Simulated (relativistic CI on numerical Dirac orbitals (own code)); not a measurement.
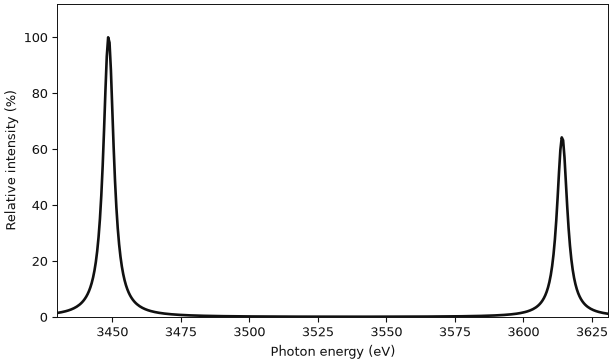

M₄,₅ X-ray absorption of Pa⁵⁺, [Rn], in a field of D4h symmetry with B20 = −5,390, B40 = 5,550, B44 = 4,800, B60 = 880, B64 = 160 cm⁻¹ (Wybourne parameters). Multiplet model: relativistic Dirac–Coulomb–Breit theory, one configuration a step, Slater integrals scaled by 0.9, 10 K, Voigt broadening (Lorentzian 4.5 eV, Gaussian 0.5 eV full widths), computed with a radial Dirac CI code.

> What does the spectrum show?

The main maxima lie at 3448.6 eV (100) and 3614.2 eV (64), heights in % of the largest; the centroid is at 3513.5 eV. The lower edge holds 0.61 of the intensity (branching ratio, edges parted at 3531 eV), and the core spin-orbit splitting of the orbitals is 172 eV. The ground state has S = 0.00.

Note: free-ion energies, so absolute edge positions are off by a few eV from solids.
